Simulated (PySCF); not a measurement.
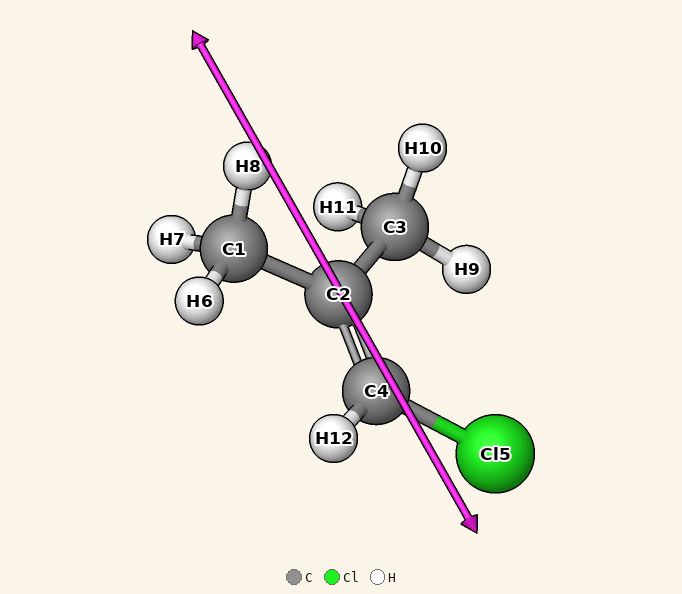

The double arrow shows the direction of the transition dipole to excited singlet state 3 (its length means nothing). The computed structure is the end point of a PBE0-D3(BJ)/def2-SVP optimisation. No frequency run is at hand to confirm it as a minimum. Level of theory: TDDFT PBE0/aug-cc-pVDZ, vertical, gas phase, core orbitals frozen in the response (PySCF 2.14.0).

### Where does the transition lie, and how strong is it?

6.32 eV (196 nm), oscillator strength 0.28, mainly HOMO → LUMO+1 (weight 0.93); transition dipole 3.40 D.

Timing: the TDDFT PBE0/aug-cc-pVDZ run behind this (12 atoms in its input) took 20 s of wall time on one thread of Arm Neoverse V2, with a peak memory of 0.81 GiB. The host was shared with other jobs, which can slow a run.
